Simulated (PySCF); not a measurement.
# C4H10ClFSi: NMR shielding calculation

C4H10ClFSi (TMS-CHClF), SMILES C[Si](C)(C)[C@H](F)Cl, computed with GIAO WP04/pcSseg-1 NMR shielding, non-relativistic, IEF-PCM chloroform (PySCF 2.14.0).

The geometry comes from this level: PBE0-D3(BJ)/def2-SVP. It belongs to a series of runs on one base structure; here: solvent chloroform. Figures and captions count atoms from 1; the log counts them from 0 in places.

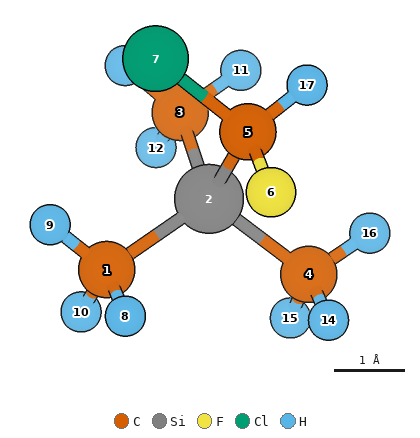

*The input geometry (ball-and-stick view, seen at a tilt; atoms are numbered from 1 in the order of the input).*

Bond lengths as drawn: C–Cl 1.80 Å, C–F 1.37 Å, C–H 1.10 Å and C–Si 1.87 to 1.92 Å.

Input:
```
{"job": {"kind": "nmr", "xc": "WP04", "basis": "pcSseg-1", "solvent": "chloroform", "pop": false}, "charge": 0, "multiplicity": 1}
C     -0.505891    -1.162716    -1.372727
Si     0.091973    -0.032799    -0.005980
C      1.284733     1.273599    -0.624308
C      0.811239    -1.014333     1.422831
C     -1.461544     0.867917     0.679376
F     -2.353372    -0.047022     1.161132
Cl    -2.241699     1.816806    -0.633227
H     -1.252405    -1.871324    -0.982004
H     -0.981157    -0.580714    -2.176561
H      0.325131    -1.741433    -1.804869
H      1.606163     1.943734     0.188355
H      2.186176     0.804700    -1.049582
H      0.814589     1.886360    -1.408253
H      0.061555    -1.711251     1.828018
H      1.681071    -1.604252     1.092761
H      1.143180    -0.355957     2.240945
H     -1.255696     1.597394     1.479989
```

The first line tells a small driver script what to run in PySCF; the rest is the geometry in Å.

What the program printed:
```
coarse grid: 14880 points
cycle   1  E = -1021.0170968825  dE =  3.337e-01  |g| = 1.065e+00  |ddm| = 3.670e+00
cycle   2  E = -1020.8192611779  dE =  1.978e-01  |g| = 1.465e+00  |ddm| = 1.681e+00
cycle   3  E = -1021.2320947810  dE = -4.128e-01  |g| = 2.087e-01  |ddm| = 1.039e+00
cycle   4  E = -1021.2399833004  dE = -7.889e-03  |g| = 4.933e-02  |ddm| = 1.625e-01
cycle   5  E = -1021.2404700894  dE = -4.868e-04  |g| = 1.199e-02  |ddm| = 4.037e-02
cycle   6  E = -1021.2404993272  dE = -2.924e-05  |g| = 2.669e-03  |ddm| = 1.419e-02
cycle   7  E = -1021.2405006040  dE = -1.277e-06  |g| = 3.413e-04  |ddm| = 2.699e-03
final grid: 133832 points
cycle   8  E = -1021.3010991521  dE = -4.764e-05  |g| = 9.457e-03  |ddm| = 2.860e-02
cycle   9  E = -1021.3010814906  dE =  1.766e-05  |g| = 1.336e-02  |ddm| = 1.551e-02
cycle  10  E = -1021.3011191026  dE = -3.761e-05  |g| = 1.322e-03  |ddm| = 8.963e-03
cycle  11  E = -1021.3011193814  dE = -2.787e-07  |g| = 3.564e-04  |ddm| = 9.894e-04
cycle  12  E = -1021.3011194052  dE = -2.381e-08  |g| = 4.507e-05  |ddm| = 2.431e-04
cycle  13  E = -1021.3011194055  dE = -3.631e-10  |g| = 1.412e-05  |ddm| = 5.703e-05
```

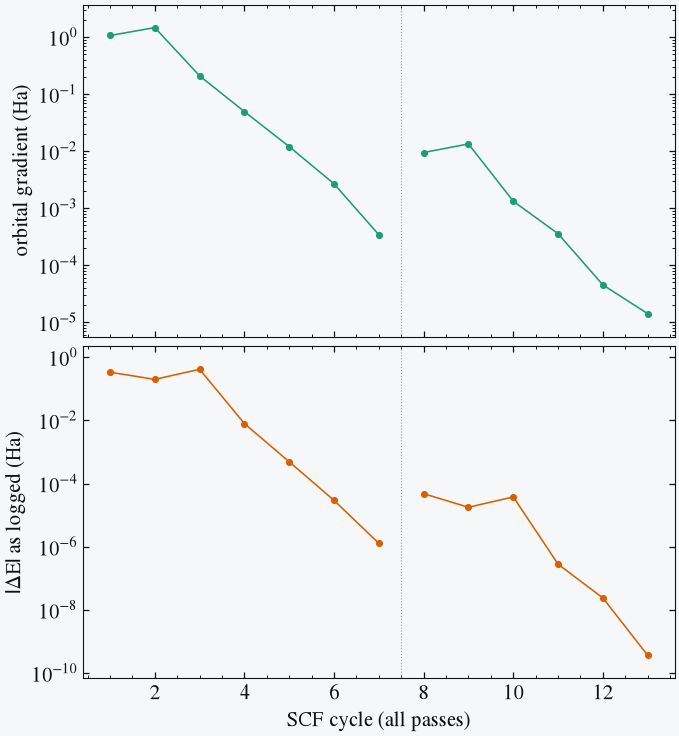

*Convergence of the self-consistent field: orbital gradient and size of the energy change against the SCF cycle. The dotted line marks the change from a coarse to the final integration grid.*

The first 7 cycles use a coarse grid, the final grid takes over at cycle 8, and the field converges after 13 cycles in all.

```
converged SCF energy = -1021.3011194055

GIAO shielding tensors (ppm)
atom      isotropic    diamagn.    paramagn.     s11        s22        s33       span
  0 C      178.478     256.125     -77.646    175.729    176.909    182.797      7.068
  1 Si     333.525     883.974    -550.449    317.684    336.857    346.033     28.349
  2 C      176.176     256.627     -80.451    173.150    175.343    180.036      6.886
  3 C      175.797     256.147     -80.350    172.599    174.183    180.608      8.009
  4 C       57.279     254.403    -197.123     17.470     56.417     97.952     80.482
  5 F      362.681     477.606    -114.924    273.838    338.827    475.379    201.541
  6 Cl     727.948    1151.556    -423.608    399.761    752.425   1031.658    631.897
  7 H       31.269      31.329      -0.061     27.263     29.136     37.407     10.143
  8 H       31.045      31.178      -0.133     26.353     30.076     36.707     10.355
  9 H       31.493      31.129       0.364     27.416     28.759     38.304     10.888
 10 H       31.491      31.358       0.133     27.672     28.775     38.026     10.355
 11 H       31.427      31.178       0.249     27.407     28.742     38.131     10.725
 12 H       31.272      31.250       0.022     26.597     30.512     36.707     10.110
 13 H       31.250      31.439      -0.189     26.959     29.571     37.219     10.260
 14 H       31.377      31.144       0.233     27.367     28.870     37.894     10.526
 15 H       31.409      31.398       0.011     27.387     28.870     37.971     10.583
 16 H       25.488      30.560      -5.072     23.028     25.609     27.826      4.797
```

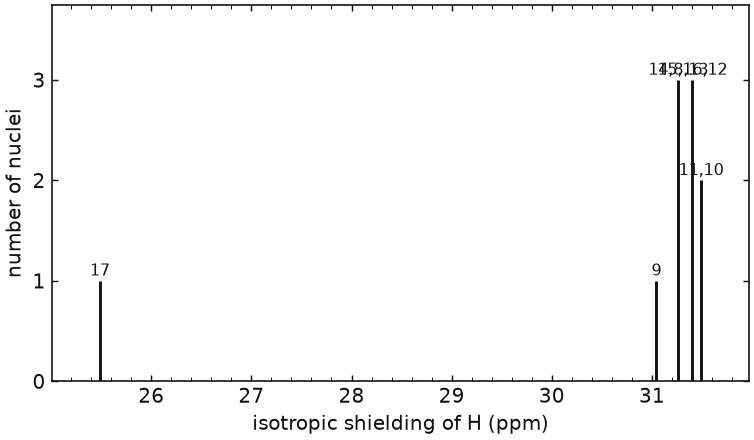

*Isotropic shieldings of the hydrogen nuclei in this fixed geometry, labelled by atom number; shielding grows to the right, so chemical shift grows to the left.*

The least shielded is H17 (25.5 ppm), the most shielded H10 (31.5 ppm).

Key numbers:

```csv
quantity,value
outcome,converged
total energy,−1021.301119 hartree
HOMO,−9.16 eV
LUMO,−1.57 eV
dipole moment,3.16 D
"isotropic shielding, C",57.3 to 178.5 ppm
"isotropic shielding, Si",333.5 ppm
"isotropic shielding, F",362.7 ppm
"isotropic shielding, Cl",727.9 ppm
"isotropic shielding, H",25.5 to 31.5 ppm
hardware,"1 CPU thread, shared host"
wall time,38 s
peak memory,0.98 GiB
```
